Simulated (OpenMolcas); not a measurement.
**A workflow on CBrCl2F (bromodichlorofluoromethane)**

We compute a single-point energy (HF/ANO-RCC-MB), then the energy (CASSCF(4,4)/ANO-RCC-VDZP), then the energy (CASPT2(4,4)/ANO-RCC-VDZP) of CBrCl2F (bromodichlorofluoromethane). 

The calculation is run with OpenMolcas 26.06.

### Step 1. Starting point

The species is CBrCl2F (5 atoms), meant as a singlet with charge 0. SMILES: `FC(Cl)(Cl)Br`. Geometry: relaxed at PBE0-D4/def2-TZVP.

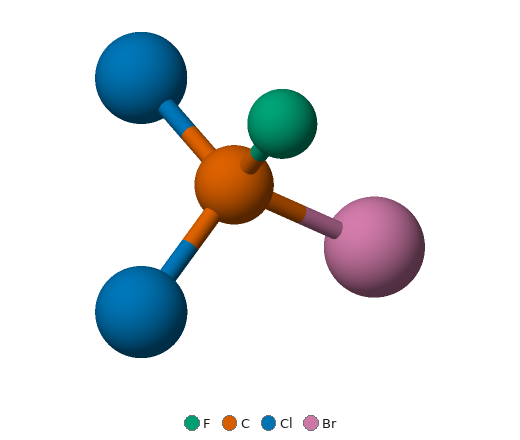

Viewed from a chosen angle; fluorine teal, carbon orange, chlorine blue, bromine pink.

### Step 2. A single-point energy at HF/ANO-RCC-MB (DKH2) (run 1)

step1.input reads:

```
* CBrCl2F Hartree-Fock
>>> EXPORT MOLCAS_PRINT=2
&GATEWAY
Coord
5
angstrom
F       -0.145400       0.066000       1.392100
C       -0.007200      -0.045400       0.072100
Cl       1.255600      -1.218600      -0.263900
Cl      -1.537300      -0.570800      -0.611000
Br       0.484000       1.695200      -0.630600
Basis
ANO-RCC-MB
Group
NoSym
&SEWARD
&SCF
PrOrbitals
1 1
```

On the command line:

```bash
$ export MOLCAS_MEM=1860
$ pymolcas step1.input > step1.log
```

Standard output:

```text
--- Start Module: gateway ---
[...]
--- Stop Module: gateway /rc=_RC_ALL_IS_WELL_ ---
--- Start Module: seward ---
[...]
      Basis functions           46
--- Stop Module: seward /rc=_RC_ALL_IS_WELL_ ---
[...]
--- Start Module: scf ---
[...]
       Convergence after  10 Iterations
[...]
::    Total SCF energy                              -3663.3420278153
[...]
      Total spin, S                                     0.0000000000
[...]
      Total electronic charge=   84.000000
      Total            charge=   -0.000000
[...]
      Dipole Moment (debye):
      Origin of the operator (angstrom)=    0.1418    0.3999   -0.2949
                   X=  1.7784E-01               Y=  4.0300E-01               Z= -6.7978E-01           Total=  8.1003E-01
      Quadrupole Moment (debye*angstrom):
[...]
--- Stop Module: scf /rc=_RC_ALL_IS_WELL_ ---
[...]
```

Wall time 10 s (1 thread of Intel Xeon Platinum 8259CL at 2.50GHz (Skylake/Cascade Lake), shared host); peak memory 0.39 GiB.

### Step 3. A single-point energy at CASSCF(4,4)/ANO-RCC-VDZP (DKH2, RICD fitting) (run 2)

step2.inp reads:

```
* CBrCl2F CASSCF
>>> EXPORT MOLCAS_PRINT=2
&GATEWAY
Coord
5
angstrom
F       -0.145400       0.066000       1.392100
C       -0.007200      -0.045400       0.072100
Cl       1.255600      -1.218600      -0.263900
Cl      -1.537300      -0.570800      -0.611000
Br       0.484000       1.695200      -0.630600
Basis = ANO-RCC-MB
Group = NoSym
&SEWARD
&RASSCF
FileOrb = $CurrDir/step1.ScfOrb
Spin = 1
Nactel = 4 0 0
Inactive = 40
Ras2 = 4
OrbListing = Nothing
>>> COPY $Project.RunFile RUNFIL1
>>> COPY $Project.RasOrb INPORB
&GATEWAY
Coord
5
angstrom
F       -0.145400       0.066000       1.392100
C       -0.007200      -0.045400       0.072100
Cl       1.255600      -1.218600      -0.263900
Cl      -1.537300      -0.570800      -0.611000
Br       0.484000       1.695200      -0.630600
Basis = ANO-RCC-VDZP
Group = NoSym
RICD
&SEWARD
>>> COPY $Project.RunFile RUNFIL2
&EXPBAS
&RASSCF
FileOrb = $Project.ExpOrb
Spin = 1
Nactel = 4 0 0
Inactive = 40
Ras2 = 4
OrbListing = Nothing
OrbAppear = Compact
```

On the command line:

```bash
$ export MOLCAS_MEM=1860
$ pymolcas step2.inp > step2.log
```

Standard output:

```text
--- Start Module: gateway ---
[...]
--- Stop Module: gateway /rc=_RC_ALL_IS_WELL_ ---
[...]
      Basis functions           46
[...]
      Number of active orbitals                  4
[...]
      Spin quantum number                      0.0
[...]
      Active orbitals                            4
[...]
      Number of CSFs                            20
[...]
      Number of root(s) required                 1
[...]
      Convergence after 33 iterations
[...]
      printout of CI-coefficients larger than  0.05 for root  1
      energy=   -3663.385097
      conf/sym  1111     Coeff  Weight
             1  2200  -0.97992 0.96025
             8  2002   0.09766 0.00954
            11  ud02   0.05821 0.00339
            12  0220   0.13333 0.01778
      Natural orbitals and occupation numbers for root  1
      sym 1:   1.952414   1.967177   0.046788   0.033622
      ************************************************************************************************************************
      *                                                    Final results                                                     *
[...]
::    RASSCF root number  1 Total energy:  -3663.38509716
[...]
      Basis functions           91
[...]
--- Start Module: expbas ---
[...]
--- Stop Module: expbas /rc=_RC_ALL_IS_WELL_ ---
--- Start Module: rasscf ---
[...]
      Convergence after 17 iterations
[...]
      Natural orbitals and occupation numbers for root  1
      sym 1:   1.961955   1.971547   0.038624   0.027875
      ************************************************************************************************************************
      *                                                    Final results                                                     *
[...]
::    RASSCF root number  1 Total energy:  -3663.63769526
[...]
      Total electronic charge=   84.000000
      Total            charge=   -0.000000
[...]
      Dipole Moment (debye):
      Origin of the operator (angstrom)=    0.1418    0.3999   -0.2949
                   X=  2.4406E-01               Y=  1.1711E-01               Z= -8.1297E-01           Total=  8.5685E-01
      Quadrupole Moment (debye*angstrom):
[...]
--- Stop Module: rasscf /rc=_RC_ALL_IS_WELL_ ---
[...]
```

Wall time 30 s (1 thread of Intel Xeon Platinum 8259CL at 2.50GHz (Skylake/Cascade Lake), shared host); peak memory 0.39 GiB.

### Step 4. The energy at CASPT2(4,4)/ANO-RCC-VDZP (DKH2, RICD fitting, ipea shift 0.25 Eh, pt2 variant SS) (run 3)

step3.inp reads:

```
* CBrCl2F CASPT2
>>> EXPORT MOLCAS_PRINT=2

&GATEWAY
 COORD
 5
 angstrom
 F       -0.145400       0.066000       1.392100
 C       -0.007200      -0.045400       0.072100
 Cl       1.255600      -1.218600      -0.263900
 Cl      -1.537300      -0.570800      -0.611000
 Br       0.484000       1.695200      -0.630600
 BASIS=ANO-RCC-VDZP
 GROUP=NoSym
 RICD

&SEWARD

&RASSCF
 FILEORB=$CurrDir/step2.RasOrb
 SPIN=1
 NACTEL=4 0 0
 INACTIVE=40
 RAS2=4
 ORBLISTING=Nothing
 ORBAPPEAR=Compact

&CASPT2
 IMAGINARY=0.2
```

On the command line:

```bash
$ export MOLCAS_MEM=1860
$ pymolcas step3.inp > step3.log
```

Standard output:

```text
--- Start Module: gateway ---
[...]
--- Stop Module: gateway /rc=_RC_ALL_IS_WELL_ ---
[...]
      Basis functions           91
[...]
--- Start Module: rasscf ---
[...]
      Number of active orbitals                  4
[...]
      Spin quantum number                      0.0
[...]
      Active orbitals                            4
[...]
      Number of CSFs                            20
[...]
      Number of root(s) required                 1
[...]
      Convergence after  4 iterations
[...]
      printout of CI-coefficients larger than  0.05 for root  1
      energy=   -3663.637695
      conf/sym  1111     Coeff  Weight
             1  2200  -0.98340 0.96707
             8  2002   0.09655 0.00932
            12  0220   0.12268 0.01505
      Natural orbitals and occupation numbers for root  1
      sym 1:   1.961955   1.971547   0.038623   0.027875
      ************************************************************************************************************************
      *                                                    Final results                                                     *
[...]
::    RASSCF root number  1 Total energy:  -3663.63769526
[...]
      Total electronic charge=   84.000000
      Total            charge=   -0.000000
[...]
      Dipole Moment (debye):
      Origin of the operator (angstrom)=    0.1418    0.3999   -0.2949
                   X=  2.4405E-01               Y=  1.1710E-01               Z= -8.1297E-01           Total=  8.5685E-01
      Quadrupole Moment (debye*angstrom):
[...]
--- Stop Module: rasscf /rc=_RC_ALL_IS_WELL_ ---
[...]
--- Start Module: caspt2 ---
[...]
      E2 (Variational):          -0.6875490345
      Total energy:           -3664.3252442925
[...]
      Reference weight:           0.80029
[...]
::    CASPT2 Root  1     Total energy:  -3664.32524429
[...]
--- Stop Module: caspt2 /rc=_RC_ALL_IS_WELL_ ---
[...]
```

Run time: 15 s. Hardware: 1 thread of Intel Xeon Platinum 8259CL at 2.50GHz (Skylake/Cascade Lake), shared host; peak memory 0.25 GiB.

### Step 5. Outcome

```
                                                       quantity           value
                             run 1, HF/ANO-RCC-MB: total energy  -3663.34203 Eh
                            run 1, HF/ANO-RCC-MB: dipole moment          0.81 D
                              run 1, HF/ANO-RCC-MB: HOMO energy       -12.77 eV
                              run 1, HF/ANO-RCC-MB: LUMO energy         1.92 eV
                            run 1, HF/ANO-RCC-MB: HOMO–LUMO gap        14.69 eV
                  run 2, CASSCF(4,4)/ANO-RCC-VDZP: total energy  -3663.63770 Eh
run 2, CASSCF(4,4)/ANO-RCC-VDZP: dipole moment (CASSCF density)          0.86 D
                  run 3, CASPT2(4,4)/ANO-RCC-VDZP: total energy  -3664.32524 Eh
run 3, CASPT2(4,4)/ANO-RCC-VDZP: dipole moment (CASSCF density)          0.86 D
```

In words: Mulliken charges (run 1, HF/ANO-RCC-MB) run from -0.26 on F1 to +0.13 on C2; they depend strongly on the basis.
